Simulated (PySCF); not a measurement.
GeH₂BrF: geometry relaxation

GeH₂BrF, computed with PBE0-D3(BJ)/def2-SVP geometry optimisation, gas phase (PySCF 2.14.0).

It belongs to a series of runs on one base structure; here: H on Ge replaced by Br.

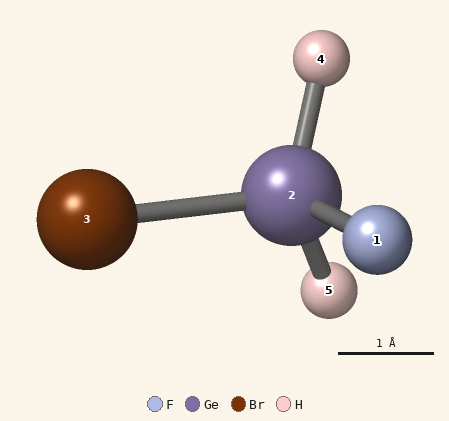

The input geometry (ball-and-stick view, seen at a tilt; atoms are numbered from 1 in the order of the input). Sticks mark near contacts.

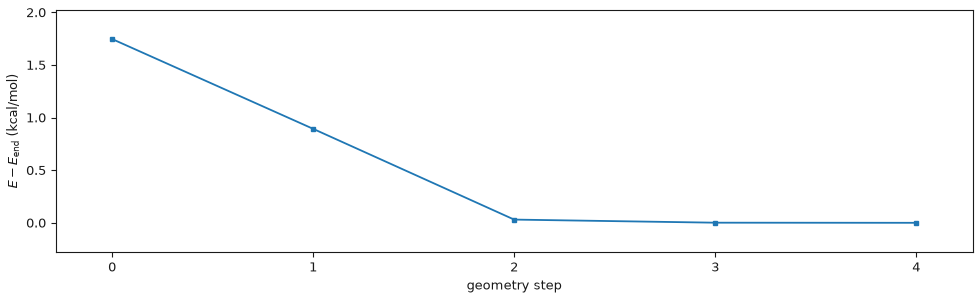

Progress of the relaxation, step by step (steps are counted from 0).

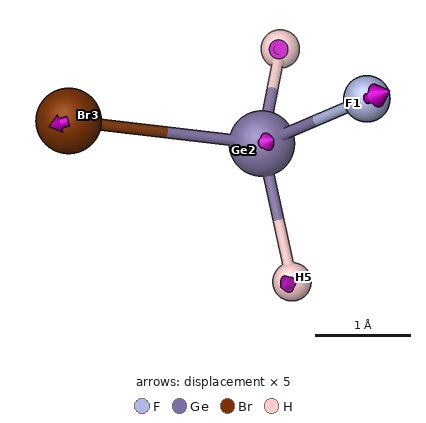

The starting structure with the displacements as pink arrows, magnified 5 times (ball-and-stick view, seen at a tilt). The two geometries are laid on each other by the best rigid fit. Over 4 geometry steps the energy falls by 1.75 kcal/mol. The largest force component goes from 0.96 to 0.014 eV/Å. F1 moves most after the best rigid fit: 0.069 Å. Largest moves by element: F 0.069 Å, H 0.046 Å, Br 0.045 Å, Ge 0.042 Å. Distances before and after: Ge2–Br3 2.241 → 2.290 Å, Ge2–H4 1.486 → 1.530 Å, F1–Ge2 1.708 → 1.735 Å, Ge2–H5 1.509 → 1.530 Å. Among the angles that change: H4–Ge2–H5 120.1° → 117.0°, F1–Ge2–H4 104.5° → 107.0°, Br3–Ge2–H5 111.0° → 109.0°. (Atoms are counted from 1 in the order of the input.)

These pictures come from the run below.

### Input file
```
{"job": {"xc": "PBE0", "basis": "def2-SVP", "d3": "d3bj", "grid": 1, "shake": 0.01, "kind": "geom"}, "charge": 0, "multiplicity": 1}
F     -0.884450     1.369270    -0.129370
Ge    -0.113630    -0.148910     0.002240
Br     2.083980     0.290110     0.026310
H     -0.545490    -0.671280     1.325040
H     -0.506830    -0.873170    -1.262110
```

The first line tells a small driver script what to run in PySCF; the rest is the geometry in Å.

Command:
```bash
OMP_NUM_THREADS=1 python <driver script> task.json out
```

### The program's output
```
step   0  E = -4750.96499125  max force = 0.018708
step   1  E = -4750.96635157  max force = 0.020986
step   2  E = -4750.96772632  max force = 0.004665
step   3  E = -4750.96777336  max force = 0.000345
step   4  E = -4750.96777520  max force = 0.000279
optimisation converged
```

### Trajectory as extended XYZ (Å, eV, eV/Å), 5 frames, from step=0 to step=4
```
5
Properties=species:S:1:pos:R:3:forces:R:3 step=0 energy=-129280.34234
F    -0.8844    1.3693   -0.1294   -0.4919   0.9620  -0.0824
Ge   -0.1136   -0.1489    0.0022   -0.1571  -0.1240  -0.3795
Br    2.0840    0.2901    0.0263    0.8387   0.0414   0.0010
H    -0.5455   -0.6713    1.3250   -0.1833  -0.5017   0.7201
H    -0.5068   -0.8732   -1.2621   -0.0064  -0.3778  -0.2592
5
Properties=species:S:1:pos:R:3:forces:R:3 step=1 energy=-129280.37936
F    -0.6636    1.4130   -0.2749    0.5644  -1.0792   0.0920
Ge    0.1513   -0.1631   -0.1302   -0.4419   0.7010   0.0905
Br    2.4246    0.2150   -0.1220   -0.2416  -0.0187  -0.0034
H    -0.2581   -0.7728    1.2404    0.0843   0.2139  -0.3577
H    -0.2114   -0.9906   -1.3827    0.0349   0.1830   0.1787
5
Properties=species:S:1:pos:R:3:forces:R:3 step=2 energy=-129280.41677
F    -0.6407    1.3796   -0.2725    0.1262  -0.2157   0.0186
Ge    0.1523   -0.1673   -0.1275   -0.1268   0.2399   0.0004
Br    2.4103    0.2140   -0.1201   -0.0039  -0.0086   0.0008
H    -0.2625   -0.7524    1.2241    0.0038  -0.0003   0.0062
H    -0.2167   -0.9725   -1.3734    0.0008  -0.0152  -0.0260
5
Properties=species:S:1:pos:R:3:forces:R:3 step=3 energy=-129280.41805
F    -0.6314    1.3775   -0.2730    0.0002   0.0165  -0.0030
Ge    0.1497   -0.1649   -0.1272   -0.0176   0.0002  -0.0089
Br    2.4084    0.2080   -0.1186    0.0178  -0.0077   0.0020
H    -0.2655   -0.7485    1.2247   -0.0025  -0.0059   0.0071
H    -0.2184   -0.9706   -1.3753    0.0022  -0.0031   0.0028
5
Properties=species:S:1:pos:R:3:forces:R:3 step=4 energy=-129280.41810
F    -0.6274    1.3811   -0.2743   -0.0010   0.0143  -0.0032
Ge    0.1484   -0.1637   -0.1275    0.0003  -0.0086  -0.0007
Br    2.4094    0.2013   -0.1171    0.0051  -0.0078   0.0024
H    -0.2682   -0.7472    1.2246   -0.0033   0.0016   0.0004
H    -0.2195   -0.9701   -1.3751   -0.0012   0.0005   0.0011
```

### Summary

| quantity | value |
| --- | --- |
| outcome | converged |
| total energy | −4750.967775 hartree |
| dipole moment | 2.17 D |
| point group | Cs |
| hardware | 1 CPU thread, shared host |
| wall time | 27 s |
| peak memory | 0.36 GiB |

Hardware: one thread of Arm Neoverse N1. The machine was shared with other jobs.
